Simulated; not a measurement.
# Thickness series of a HfB2/SiC/TaN junction, part 8 of 8

Wanted: T(E), the conductance and its decay constant for HfB2/SiC/TaN. The lower electrode is HfB2 AlB2(0001), the upper one TaN rock salt(111); the barrier is SiC zinc blende(111) (whole bilayers). In the first transport cell, after relaxation, the nearest pair of electrode and barrier is B–Si at 2.95 Å, along the normal, too long for a bond, at the lower face and N–Si at 1.79 Å, along the normal, at the upper one. A gap without bonds adds to the barrier. All share a net of side 3.097 Å, which strains the lower electrode by -1.7 %, the upper one by -0.9 % and the barrier by +0.0 %, against typed lattice constants near PBE's. The first steps treat the bulk electrodes alone.

PBE DFT, plane waves, PAW files (the session's first sound run).

So far, transmission at the Fermi level (a spin, zone mean): step 5 (transmission over a wide range of energy) 0.0193; step 7 (conductance on a fine mesh, 44 atoms) 0.0169; step 8 (conductance on a fine mesh, atomic planes in the barrier 8, gap between the …) 0.00425; step 9 (conductance, atomic planes in the barrier 10, gap between the electrodes 14.89 Å) 0.00142; step 13 (a check of the settings, 44 atoms) 0.0193. Also channels of the lower lead: step 5 0.340; step 7 0.314; step 13 0.340.

## (14) A repeat with changed settings, 42 atoms: scf.eigensolver.kind = "davidson"

This step: PBE DFT, plane waves, PAW files; ballistic transmission by layer matching between semi-infinite leads; changed: scf.eigensolver.kind = "davidson".

System of this step: HfB2/SiC/TaN. The cell holds 42 atoms: 16 B, 7 Hf, 2 C, 2 Si, 8 N and 7 Ta. Its edges and angles: a = 3.097 Å, b = 3.097 Å, c = 63.776 Å, α = 90.0°, β = 90.0°, γ = 120.0°. Regions: left electrode, 23 atoms (16 B and 7 Hf); barrier, 4 atoms (2 C and 2 Si); right electrode, 15 atoms (8 N and 7 Ta). Vacuum lies along c.

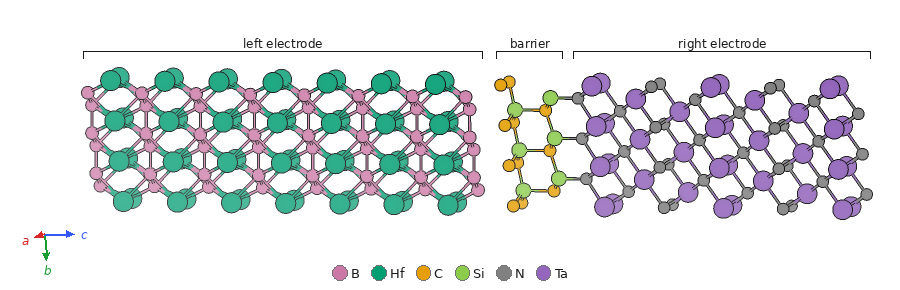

The cell of this step (boron pink, hafnium teal, carbon orange, silicon green, nitrogen grey, tantalum purple). Bonds to atoms that aren't drawn are left out. 1×3×1 cells are drawn. Some periodic images of atoms are drawn too.

This run repeats an earlier one, its twin (the conductance run, 4 atomic planes between the electrodes), with one setting changed (scf.eigensolver.kind; files written aside). It is meant to test whether the numerical route changes the result or only the time. Where the input is shown as a difference, that is against the step before, not the twin.

The input, input.yaml:

```yaml
crystal:
  lattice:
    - [3.097, 0.0, 0.0]
    - [-1.5485, 2.6820806755, 0.0]
    - [0.0, 0.0, 63.7760100658]
  atoms:
    - { symbol: B, position: [0.33333333, 0.66666667, 0.1097591397] }
    - { symbol: B, position: [0.66666667, 0.33333333, 0.1097591397] }
    - { symbol: Hf, position: [0.0, 0.0, 0.1373289243] }
    - { symbol: B, position: [0.33333333, 0.66666667, 0.1648987089] }
    - { symbol: B, position: [0.66666667, 0.33333333, 0.1648987089] }
    - { symbol: Hf, position: [0.0, 0.0, 0.1924684935] }
    - { symbol: B, position: [0.33333333, 0.66666667, 0.220038278] }
    - { symbol: B, position: [0.66666667, 0.33333333, 0.220038278] }
    - { symbol: Hf, position: [0.0, 0.0, 0.2476080626] }
    - { symbol: B, position: [0.33333333, 0.66666667, 0.2751778472] }
    - { symbol: B, position: [0.66666667, 0.33333333, 0.2751778472] }
    - { symbol: Hf, position: [0.0, 0.0, 0.3027476318] }
    - { symbol: B, position: [0.33333333, 0.66666667, 0.3303174163] }
    - { symbol: B, position: [0.66666667, 0.33333333, 0.3303174163] }
    - { symbol: Hf, position: [0.0, 0.0, 0.3578872009] }
    - { symbol: B, position: [0.33333333, 0.66666667, 0.3854569855] }
    - { symbol: B, position: [0.66666667, 0.33333333, 0.3854569855] }
    - { symbol: Hf, position: [0.0, 0.0, 0.4130267701] }
    - { symbol: B, position: [0.33333333, 0.66666667, 0.4405965546] }
    - { symbol: B, position: [0.66666667, 0.33333333, 0.4405965546] }
    - { symbol: Hf, position: [0.0, 0.0, 0.4681663392] }
    - { symbol: B, position: [0.33333333, 0.66666667, 0.4943628783] }
    - { symbol: B, position: [0.66666667, 0.33333333, 0.4945024395] }
    - { symbol: C, position: [0.0, 0.0, 0.5346558544] }
    - { symbol: Si, position: [0.33333333, 0.66666667, 0.5406241823] }
    - { symbol: C, position: [0.33333333, 0.66666667, 0.5718459795] }
    - { symbol: Si, position: [0.66666667, 0.33333333, 0.5809817846] }
    - { symbol: "N", position: [0.66666667, 0.33333333, 0.6090342452] }
    - { symbol: Ta, position: [0.0, 0.0, 0.6275125595] }
    - { symbol: "N", position: [0.33333333, 0.66666667, 0.6477224288] }
    - { symbol: Ta, position: [0.66666667, 0.33333333, 0.6679322981] }
    - { symbol: "N", position: [0.0, 0.0, 0.6881421673] }
    - { symbol: Ta, position: [0.33333333, 0.66666667, 0.7083520366] }
    - { symbol: "N", position: [0.66666667, 0.33333333, 0.7285619059] }
    - { symbol: Ta, position: [0.0, 0.0, 0.7487717752] }
    - { symbol: "N", position: [0.33333333, 0.66666667, 0.7689816445] }
    - { symbol: Ta, position: [0.66666667, 0.33333333, 0.7891915138] }
    - { symbol: "N", position: [0.0, 0.0, 0.8094013831] }
    - { symbol: Ta, position: [0.33333333, 0.66666667, 0.8296112524] }
    - { symbol: "N", position: [0.66666667, 0.33333333, 0.8498211217] }
    - { symbol: Ta, position: [0.0, 0.0, 0.870030991] }
    - { symbol: "N", position: [0.33333333, 0.66666667, 0.8902408603] }
kpoints:
  mp_grid: { grid: [12, 12, 1] }
scf:
  occupations: { method: fermi_dirac, width: 0.1 }
  max_iter: 150
  eigensolver: { kind: davidson }
hamiltonian:
  xc: pbe
output:
  transmission:
    kmesh: [30, 30]
    e_range: [-0.26, 0.27]
    de: 0.0375
    leads: [[9, 12], [34, 36]]
```

The run is started by

```sh
$ dft run input.yaml --threads 4 --pin off --max-ram 10240MiB --backend cpu --events-out ev --progress --plain --runs-dir out
```

Numbers of over 12 decimals in the logs are rounded to 6 here.

Output:

```text
[...]
Crystal: 42 atoms, lattice volume = 529.749 Å³
Basis set: ecut = 420 eV, 10317 PW (Γ)
Bands: 231, of which v1, the nominal top of the filled ones, is band 189 counted from 1 (188 counted from 0)
Symmetry: 6 space group operations
[...]
k-points: 19 of 144 (time reversal used)
[...]
SCF iter   1: F=—  HF=-186944.814662 eV  |F-HF|=—  |Δ(HF+E_count)|=         —  Δρ=1.07e-2  dr2=9.82e1  ethr=1.77e-3  ⟨swp⟩=7.7  Hψ=18298  notcnv=0
[...]
SCF iter  11: F=-186944.464211 eV  HF=-186944.464211 eV  |F-HF|=8.27e-9  |Δ(HF+E_count)|=   1.28e-7  Δρ=1.90e-6  dr2=2.82e-8  ethr=1.02e-10  ⟨swp⟩=3.8  Hψ=8325  notcnv=0  defer=2
the search or the solves at the SCF's close seem to have found levels that the self-consistency loop had missed (the run counts 1). By its estimate they hold under 1e-12 electrons; where the run keeps them, the occupations were computed again with them
SCF 1 converged in 11 iterations: F = -186944.464211 eV  dr2 = 2.82e-8
[...]
transmission: 423 of 4186 steps passed
transmission: 841 of 4186 steps passed
[...]
transmission: 4186 of 4186 steps passed
SCF converged after 11 iterations
Free energy (F): -186944.464211 eV
[...]
Internal energy: -186944.081463 eV  (E = F + TS)
E sigma→0 (E₀):  -186944.272837 eV
Entropy (-TS):   -0.382748 eV (-9.113 meV/atom)
Fermi energy:    13.663207 eV
[...]
--- Band table (eV; the first three rows and the last of 19) ---
  k-point 0: bands = [... 185 lower, 13.5074, 13.5074, 13.7131, 13.7327, 13.7327, 13.8949, 13.8949, 14.1942, ... 38 higher]
  k-point 1: bands = [... 185 lower, 13.2411, 13.2723, 13.5245, 13.5752, 13.5891, 13.8136, 13.9048, 14.0443, ... 38 higher]
  k-point 2: bands = [... 185 lower, 13.1426, 13.1496, 13.2194, 13.3424, 13.5391, 13.8302, 13.8709, 14.1072, ... 38 higher]
  k-point 18: bands = [... 185 lower, 13.6173, 13.6762, 13.7448, 13.7572, 14.0236, 14.0236, 14.2103, 14.2797, ... 38 higher]
--- Transmission ---
  basis      : 73 plane waves across, 46 finite elements along
  points     : 91, standing for a mesh of 30 x 30
[...]
filled         : 128.2 meV under the level at which it is neutral
    channels       : 3.144444e-1 a spin
[...]
slowest decay  : 0.0155 /Å at (0.4000, 0.1333)
[...]
filled         : 27.5 meV under the level at which it is neutral
    channels       : 1.800000e0 a spin
[...]
slowest decay  : 0.0307 /Å at (0.3333, 0.3333)
  junction   : crystal 0 to crystal 1, 20.89 to 47.62 Å
    transmission   : 6.358920e-2 a spin
[...]
resistance     : 1.4340e-2 Ω µm² beyond half of each lead's own
```

Wall time 3.8 min (4 threads of Arm Neoverse V2, shared host); peak memory 3.5 GiB.

This step gave:

```
free energy                                         : -186944.4642 eV
Fermi energy                                        : 13.66 eV
transmission at the Fermi level (a spin, zone mean) : 0.06359
channels of the lower lead                          : 0.3144
channels of the upper lead                          : 1.8
potential step in the lower lead                    : 63.2 meV
ballistic conductance of the lower lead             : 2.92e14 S/m²
potential step in the upper lead                    : 20.6 meV
junction conductance                                : 6.12e13 S/m²
error estimates by source, in the log's order       : 0.3, 0.1, 26.6, 74.2, 21.3 %
resistance-area product beyond the leads            : 0.01434 Ω um²
```

One spin. Transmission, zone mean against energy, zero at the Fermi level:

| energy (eV) | transmission, zone mean |
| --- | --- |
| -0.260 | 0.0406 |
| -0.223 | 0.0415 |
| -0.185 | 0.0461 |
| -0.147 | 0.0515 |
| -0.110 | 0.0515 |
| -0.072 | 0.0646 |
| -0.035 | 0.0654 |
| 0.003 | 0.0636 |
| 0.040 | 0.0681 |
| 0.077 | 0.0757 |
| 0.115 | 0.0866 |
| 0.152 | 0.0792 |
| 0.190 | 0.0642 |
| 0.228 | 0.0748 |
| 0.265 | 0.0659 |

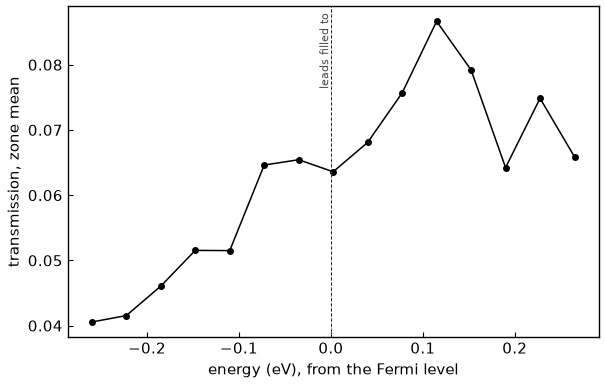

Transmission, zone mean against energy.

One spin. Open channels, zone mean against energy, zero at the Fermi level:

| energy (eV) | lower lead | upper lead |
| --- | --- | --- |
| -0.260 | 0.214 | 1.82 |
| -0.223 | 0.188 | 1.81 |
| -0.185 | 0.188 | 1.82 |
| -0.147 | 0.201 | 1.76 |
| -0.110 | 0.228 | 1.77 |
| -0.072 | 0.268 | 1.79 |
| -0.035 | 0.268 | 1.81 |
| 0.003 | 0.314 | 1.8 |
| 0.040 | 0.368 | 1.78 |
| 0.077 | 0.341 | 1.8 |
| 0.115 | 0.348 | 1.86 |
| 0.152 | 0.334 | 1.90 |
| 0.190 | 0.354 | 1.84 |
| 0.228 | 0.408 | 1.81 |
| 0.265 | 0.408 | 1.79 |

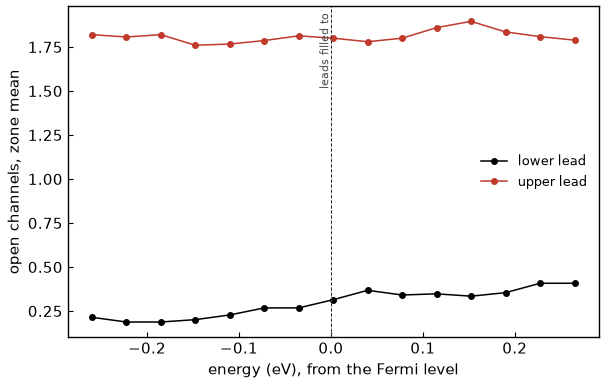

Open channels, zone mean, plotted against energy.

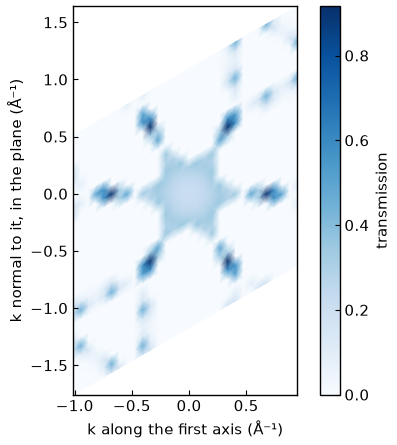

Transmission over k1 and k2. At 0.0025 eV from the Fermi level.

The conductance is 6.1e13 S/m² against 6.1e13 S/m² in the twin: no change within 1 %, at 1.3 times the CPU time.

## (15) Summary of results

```json
{
  "1/G at 7.31 Å gap": "0.0164 Ω um²",
  "1/G at 17.4 Å gap": "2.98 Ω um²",
  "decay constant β": "0.51 Å⁻¹"
}
```

What this shows: A fit of ln G against d gives β = 0.51 Å⁻¹, and step by step the slopes are 0.52, 0.55, 0.42 and 0.57 Å⁻¹. They differ by more than a fifth, so the fit is an average; how much of this is a real bend and how much error of the runs wasn't traced. At the Fermi level the layers of the barrier in the wide-window run (6 planes) hold from 0.020 to 0.79 states an eV and atom. The program's largest error estimate on these conductances is 118 %, from the leads' potential steps, in the run that gave 4.1e12 S/m², so that value may be off by a large factor, and what is derived from it shares the doubt. In 5 of these 5 runs a lead's potential steps by more than 25 meV, which the program flags as too much. No spin-orbit coupling, phonons, disorder or image charges enter; the interfaces are ordered, one cell wide and lattice-matched by strain. Semilocal gaps are too small, which can bring a band edge of the barrier nearer to the Fermi level than it is.

[Logs are printed without paths, hosts, clocks, repeated set-up lines and the standing remarks that a program may print on its own settings, such as how far it seeks lower states.]

[Hosts, paths, dates, database ids (printed as entryN), source tags and the programs' standing remarks are cut or masked in the printed files.]
